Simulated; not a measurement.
# Geometry relaxation of Ti2Sb3 (part 1 of 2)

Ti2Sb3 (5 atoms in the cell), computed with DFT PBE, scalar-relativistic, plane waves, PAW, no spin polarisation.

The structure was built on a prototype by a generator; it need not be a known phase. It belongs to a series of runs on one base structure; here: A-type sesquioxide type (P-3m1, No. 164). Figures and captions count atoms from 1; the log counts them from 0 in places.

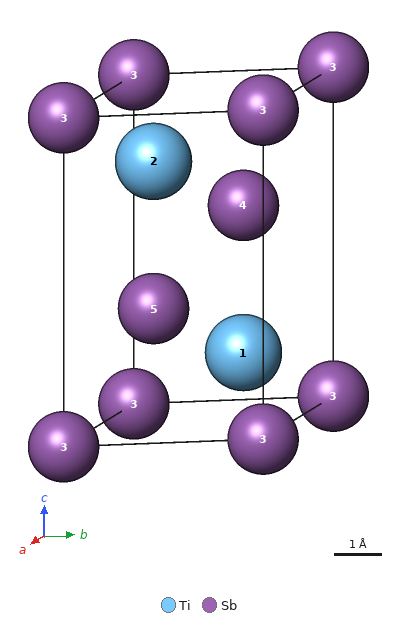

The starting structure (spheres-only view of the cell of the calculation, seen slightly off an axis; atoms are numbered from 1 in the order of the input). An atom can appear more than once, as a periodic image.

### Summary

- outcome: converged
- space group (tolerance 0.01 Å): P-3m1 (164)
- electrons treated: 69
- free energy: −24453.4479 eV
- Fermi energy: 11.945 eV
- gap on the k-point mesh: none (metallic)
- pressure: 0.00 GPa
- final volume: 118.00 Å³
- largest force (length of the vector) at the end: under 0.001 eV/Å
- final cell: a = 4.326 Å, b = 4.326 Å, c = 7.280 Å, α = 90.00°, β = 90.00°, γ = 120.00°
- hardware: 1 thread of Arm Neoverse V1, 24 GiB of memory available, shared host
- wall time: 2.8 min
- peak memory: 0.63 GiB

### Input
```yaml
crystal:
  lattice:
    - [4.3373259468, 0.0, 0.0]
    - [-2.1686629734, 3.7562344544, 0.0]
    - [0.0, 0.0, 7.2372697761]
  atoms:
    - { symbol: Ti, position: [0.3333333333, 0.6666666667, 0.1838379918] }
    - { symbol: Ti, position: [0.6666666667, 0.3333333333, 0.8161620082] }
    - { symbol: Sb, position: [0.0, 0.0, 0.0] }
    - { symbol: Sb, position: [0.3333333333, 0.6666666667, 0.6311524405] }
    - { symbol: Sb, position: [0.6666666667, 0.3333333333, 0.3688475595] }
basis:
  ecutwfc: 420
kpoints:
  mp_grid: { grid: [12, 12, 6] }
hamiltonian:
  xc: pbe
scf:
  occupations: { method: gaussian, width: 0.1 }
output:
  forces: true
  stress: true
  eigenvalues: true
  write_density: true
  write_potential: true
  elf: true
  volumetric_format: npy
relax:
  adjacent_minimum: "off"
  f_tol: 0.01
  max_steps: 80
  cell: { stress_tol: 0.05 }
```

Run as:
```bash
dft run input.yaml --threads 1 --pin off --max-ram 2560MiB --backend cpu --events-out ev --progress --plain --runs-dir out
```

### Log
```
Engine: dft, aarch64-unknown-linux-gnu
Pseudopotentials: kind: paw
Pseudopotential: Ti, paw, valence charge 12, recommended cutoff 420 eV (normal), Ti.paw
Pseudopotential: Sb, paw, valence charge 15, recommended cutoff 420 eV (normal), Sb.paw
Functional definition: PBE
  parameter kappa = 0.804
  parameter beta = 0.06672455060314922
  exchange = pbe_x(kappa = kappa, mu = beta*pi^2/3)
  correlation = pbe_c(beta = beta)
Crystal: 5 atoms, lattice volume = 117.910 Å³
Basis set: ecut = 420 eV, 2287 PW (Γ), exchange–correlation on 60×60×100 points (8 copies of the dense FFT grid, shifted against one another)
Bands: 42, of which v1, the nominal top of the filled ones, is band 35 counted from 1 (34 counted from 0)
Symmetry: 12 space group operations
Space group: P-3m1 (ITA 164), of the structure as read, at distance tolerance 4.9e-5 Å
k-points: 100 of 864
Non-local potential: Ti, projectors of the file, l = 0: 3, l = 1: 2, l = 2: 3, l = 3: 1
Non-local potential: Sb, projectors of the file, l = 0: 2, l = 1: 2, l = 2: 2, l = 3: 2
PAW form: soft (Blöchl's): semilocal exchange-correlation on the pseudo side does not see the compensation charge
PAW one-centre angular grid: Ti, 590 points (default); XC on 64 Gauss nodes
PAW one-centre angular grid: Sb, 590 points (default); XC on 64 Gauss nodes
Initial density: superposition of atomic densities (neutral atoms: chi_scale 0, normalization atom), corrected by the library's trained network
Initial wavefunctions: pseudopotential atomic-orbital guess
Functional: x = pbe(κ = 0.804, μ = 0.2195149727645171), c = pbe(β = 0.06672455060314922)
SCF iter   1: F=—  HF=-24453.448048 eV  |F-HF|=—  |Δ(HF+E_count)|=         —  Δρ=3.30e-3  dr2=1.18e-2  ethr=1.77e-3  ⟨swp⟩=6.2  Hψ=17804  notcnv=0
preconditioner: auto → LDOS  [metal: Δε(μ)=0.020 eV  Ē_g=5.453 eV  σ=0.100 eV  W_gap=0.11  n_scr=34 (ndim 8)  ℏωp=16.4 eV  f_vac=0.012  D(μ)=4.66/eV (n_scr^D=36)  β→1.0]
SCF iter   2: F=—  HF=-24453.447354 eV  |F-HF|=—  |Δ(HF+E_count)|=   6.94e-4  Δρ=1.18e-3  dr2=1.09e-3  ethr=1.72e-5  ⟨swp⟩=2.0  Hψ=6683  notcnv=0  defer=2
SCF iter   3: F=—  HF=-24453.447150 eV  |F-HF|=—  |Δ(HF+E_count)|=   2.04e-4  Δρ=5.34e-4  dr2=2.95e-4  ethr=1.57e-6  ⟨swp⟩=2.0  Hψ=7550  notcnv=0  defer=2
SCF iter   4: F=—  HF=-24453.447072 eV  |F-HF|=—  |Δ(HF+E_count)|=   7.82e-5  Δρ=1.64e-4  dr2=2.54e-5  ethr=4.27e-7  ⟨swp⟩=2.0  Hψ=7306  notcnv=0  defer=2
SCF iter   5: F=—  HF=-24453.447058 eV  |F-HF|=—  |Δ(HF+E_count)|=   1.41e-5  Δρ=4.14e-5  dr2=2.16e-6  ethr=3.68e-8  ⟨swp⟩=2.1  Hψ=7286  notcnv=0  defer=2
SCF iter   6: F=-24453.447057 eV  HF=-24453.447057 eV  |F-HF|=1.64e-8  |Δ(HF+E_count)|=   6.40e-7  Δρ=5.67e-6  dr2=4.16e-8  ethr=1.45e-10  ⟨swp⟩=11.8  Hψ=31879  notcnv=0
SCF 1 converged in 6 iterations: F = -24453.447057 eV  dr2 = 4.16e-8
  greatest PAW one-centre occupation: 0.999 electrons in one spin orbital (limit 2), on the Ti atom at site 1 (counted from 0), in its partial waves of l = 0
relax step   1: F+E_penalty+E_count = -24453.44705735 eV  Δ(F+E_penalty+E_count) = +0.000e0 eV  max|allowed force component| = 1.961e-2 eV/Å  Δτ_max = 0.0000 Å  P = +0.005 GPa  Ω = 117.910 Å³  (6 SCF iters, dr2 threshold 1.00e-7 eV, accepted)
Crystal: 5 atoms, lattice volume = 118.106 Å³
Basis set: ecut = 420 eV, 2299 PW (Γ), exchange–correlation on 60×60×100 points (8 copies of the dense FFT grid, shifted against one another)
Initial density: handed on by an earlier stage of this run
Initial wavefunctions: those handed on with the density
iter 1 solved again at ethr=6.12e-6 eV; its pass at ethr=3.10e-3 eV (dr2=4.22e-3 eV) is discarded
SCF iter   1: F=—  HF=-24453.448252 eV  |F-HF|=—  |Δ(HF+E_count)|=         —  Δρ=9.99e-4  dr2=4.12e-3  ethr=6.12e-6  ⟨swp⟩=1.3  Hψ=18713  notcnv=0
preconditioner: auto → LDOS  [metal: Δε(μ)=0.024 eV  Ē_g=5.468 eV  σ=0.100 eV  W_gap=0.13  n_scr=34 (ndim 8)  ℏωp=16.4 eV  f_vac=0.012  D(μ)=4.55/eV (n_scr^D=36)  β→1.0]
SCF iter   2: F=—  HF=-24453.447729 eV  |F-HF|=—  |Δ(HF+E_count)|=   5.23e-4  Δρ=3.93e-4  dr2=2.16e-4  ethr=5.97e-6  ⟨swp⟩=2.0  Hψ=5280  notcnv=0
SCF iter   3: F=—  HF=-24453.447692 eV  |F-HF|=—  |Δ(HF+E_count)|=   3.69e-5  Δρ=1.88e-4  dr2=4.99e-5  ethr=3.13e-7  ⟨swp⟩=2.0  Hψ=7488  notcnv=0
SCF iter   4: F=—  HF=-24453.447677 eV  |F-HF|=—  |Δ(HF+E_count)|=   1.48e-5  Δρ=3.66e-5  dr2=3.13e-6  ethr=7.24e-8  ⟨swp⟩=2.1  Hψ=7113  notcnv=0
SCF iter   5: F=-24453.447676 eV  HF=-24453.447677 eV  |F-HF|=1.03e-7  |Δ(HF+E_count)|=   3.92e-7  Δρ=9.81e-6  dr2=1.38e-7  ethr=2.41e-10  ⟨swp⟩=8.9  Hψ=30206  notcnv=0
SCF 2 converged in 5 iterations: F = -24453.447676 eV  dr2 = 1.38e-7
relax step   2: F+E_penalty+E_count = -24453.44767646 eV  Δ(F+E_penalty+E_count) = -6.191e-4 eV  max|allowed force component| = 2.653e-2 eV/Å  Δτ_max = 0.0083 Å  P = -0.057 GPa  Ω = 118.106 Å³  energy of the carried Pulay correction = -3.854e-5 eV  (5 SCF iters, dr2 threshold 1.66e-7 eV, accepted)
Crystal: 5 atoms, lattice volume = 117.959 Å³
iter 1 solved again at ethr=2.39e-6 eV; its pass at ethr=3.10e-3 eV (dr2=1.65e-3 eV) is discarded
SCF iter   1: F=—  HF=-24453.448127 eV  |F-HF|=—  |Δ(HF+E_count)|=         —  Δρ=6.14e-4  dr2=1.65e-3  ethr=2.39e-6  ⟨swp⟩=1.3  Hψ=14746  notcnv=0
preconditioner: auto → LDOS  [metal: Δε(μ)=0.009 eV  Ē_g=5.456 eV  σ=0.100 eV  W_gap=0.05  n_scr=34 (ndim 8)  ℏωp=16.4 eV  f_vac=0.012  D(μ)=4.65/eV (n_scr^D=36)  β→1.0]
SCF iter   2: F=—  HF=-24453.447921 eV  |F-HF|=—  |Δ(HF+E_count)|=   2.06e-4  Δρ=2.09e-4  dr2=5.31e-5  ethr=2.39e-6  ⟨swp⟩=2.0  Hψ=5025  notcnv=0
SCF iter   3: F=—  HF=-24453.447914 eV  |F-HF|=—  |Δ(HF+E_count)|=   6.86e-6  Δρ=1.03e-4  dr2=1.44e-5  ethr=7.69e-8  ⟨swp⟩=2.0  Hψ=7477  notcnv=0
SCF iter   4: F=—  HF=-24453.447903 eV  |F-HF|=—  |Δ(HF+E_count)|=   1.16e-5  Δρ=2.08e-5  dr2=1.24e-6  ethr=2.08e-8  ⟨swp⟩=2.0  Hψ=7457  notcnv=0
SCF iter   5: F=-24453.447902 eV  HF=-24453.447902 eV  |F-HF|=2.61e-8  |Δ(HF+E_count)|=   1.78e-7  Δρ=3.89e-6  dr2=3.56e-8  ethr=6.38e-11  ⟨swp⟩=7.3  Hψ=26912  notcnv=0
SCF 3 converged in 5 iterations: F = -24453.447902 eV  dr2 = 3.56e-8
relax step   3: F+E_penalty+E_count = -24453.44790239 eV  Δ(F+E_penalty+E_count) = -2.259e-4 eV  max|allowed force component| = 1.025e-2 eV/Å  Δτ_max = 0.0061 Å  P = +0.039 GPa  Ω = 117.959 Å³  energy of the carried Pulay correction = -9.588e-6 eV  (5 SCF iters, dr2 threshold 4.40e-8 eV, accepted)
Crystal: 5 atoms, lattice volume = 118.004 Å³
iter 1 solved again at ethr=2.51e-8 eV; its pass at ethr=3.10e-3 eV (dr2=1.73e-5 eV) is discarded
SCF iter   1: F=—  HF=-24453.447921 eV  |F-HF|=—  |Δ(HF+E_count)|=         —  Δρ=7.67e-5  dr2=1.80e-5  ethr=2.51e-8  ⟨swp⟩=2.0  Hψ=18102  notcnv=0
preconditioner: auto → LDOS  [metal: Δε(μ)=0.008 eV  Ē_g=5.459 eV  σ=0.100 eV  W_gap=0.05  n_scr=34 (ndim 8)  ℏωp=16.4 eV  f_vac=0.012  D(μ)=4.62/eV (n_scr^D=36)  β→1.0]
SCF iter   2: F=—  HF=-24453.447926 eV  |F-HF|=—  |Δ(HF+E_count)|=   4.97e-6  Δρ=3.19e-5  dr2=1.48e-6  ethr=2.51e-8  ⟨swp⟩=2.0  Hψ=5581  notcnv=0
SCF iter   3: F=—  HF=-24453.447917 eV  |F-HF|=—  |Δ(HF+E_count)|=   9.59e-6  Δρ=1.49e-5  dr2=2.82e-7  ethr=2.14e-9  ⟨swp⟩=2.0  Hψ=7488  notcnv=0
SCF iter   4: F=—  HF=-24453.447917 eV  |F-HF|=—  |Δ(HF+E_count)|=   8.31e-8  Δρ=2.67e-6  dr2=1.82e-8  ethr=4.09e-10  ⟨swp⟩=2.0  Hψ=7456  notcnv=0
SCF iter   5: F=-24453.447917 eV  HF=-24453.447917 eV  |F-HF|=6.91e-10  |Δ(HF+E_count)|=   2.11e-9  Δρ=7.49e-7  dr2=9.98e-10  ethr=9.52e-12  ⟨swp⟩=7.9  Hψ=23091  notcnv=0
SCF 4 converged in 5 iterations: F = -24453.447917 eV  dr2 = 9.98e-10
relax step   4: F+E_penalty+E_count = -24453.44791668 eV  Δ(F+E_penalty+E_count) = -1.429e-5 eV  max|allowed force component| = 4.318e-4 eV/Å  Δτ_max = 0.0011 Å  P = +0.001 GPa  Ω = 118.004 Å³  energy of the carried Pulay correction = -1.847e-5 eV  (5 SCF iters, dr2 threshold 6.57e-9 eV, accepted)
Initial wavefunctions: pseudopotential atomic-orbital guess (no wavefunctions were taken with the density)
iter 1 solved again at ethr=3.19e-8 eV; its pass at ethr=3.10e-3 eV (dr2=2.20e-5 eV) is discarded
SCF iter   1: F=—  HF=-24453.447905 eV  |F-HF|=—  |Δ(HF+E_count)|=         —  Δρ=5.85e-5  dr2=8.77e-8  ethr=3.19e-8  ⟨swp⟩=4.0  Hψ=29143  notcnv=0
SCF iter   2: F=—  HF=-24453.447941 eV  |F-HF|=—  |Δ(HF+E_count)|=   3.68e-5  Δρ=1.11e-6  dr2=1.50e-9  ethr=1.27e-10  ⟨swp⟩=2.0  Hψ=7157  notcnv=0
SCF iter   3: F=—  HF=-24453.447941 eV  |F-HF|=—  |Δ(HF+E_count)|=  1.16e-10  Δρ=7.61e-7  dr2=6.83e-10  ethr=1.00e-12  ⟨swp⟩=9.1  Hψ=22897  notcnv=0
SCF iter   4: F=—  HF=-24453.447941 eV  |F-HF|=—  |Δ(HF+E_count)|=  2.44e-10  Δρ=2.33e-7  dr2=5.57e-11  ethr=1.00e-12  ⟨swp⟩=2.0  Hψ=6820  notcnv=0
SCF iter   5: F=-24453.447941 eV  HF=-24453.447941 eV  |F-HF|=1.46e-11  |Δ(HF+E_count)|=  1.09e-11  Δρ=7.69e-8  dr2=9.21e-12  ethr=1.00e-12  ⟨swp⟩=6.0  Hψ=17013  notcnv=0
SCF 5 converged in 5 iterations: F = -24453.447941 eV  dr2 = 9.21e-12
relax step   5: F+E_penalty+E_count = -24453.44794132 eV  Δ(F+E_penalty+E_count) = -2.464e-5 eV  max|allowed force component| = 4.185e-4 eV/Å  Δτ_max = 0.0000 Å  P = +0.001 GPa  Ω = 118.004 Å³  stress off target by 9.84e-3 GPa  SCF on the basis re-selected at this cell (its energy is not comparable with the rows above)  (5 SCF iters)
```

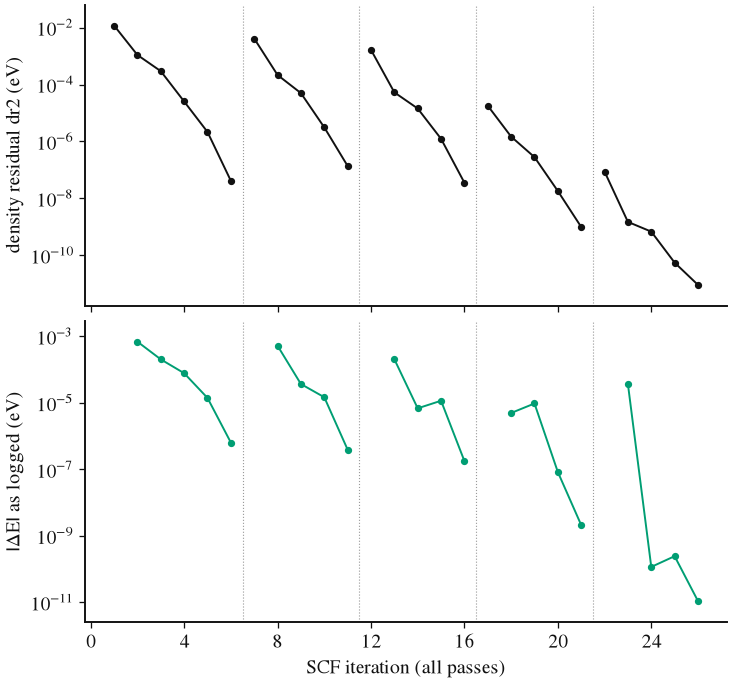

Convergence of the self-consistent field: density residual dr2 and size of the energy change against the SCF iteration. The dotted lines part the SCF passes of the relaxation: geometry steps, rejected trials and re-solves on a re-selected basis. The 5 passes take 5 to 6 iterations each, 26 in all.

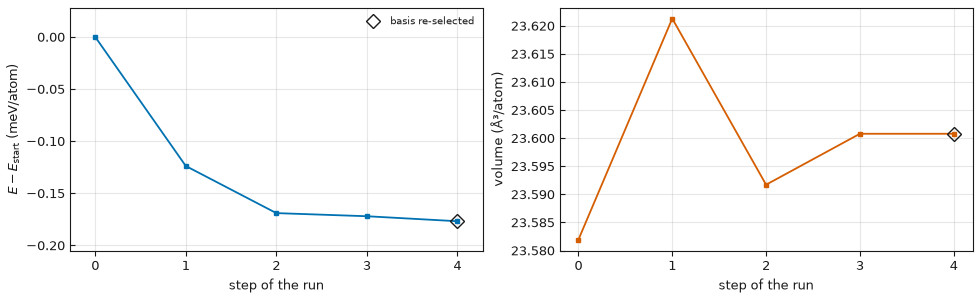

Progress of the relaxation, step by step (the first geometry is step 0 here and step 1 in the log).
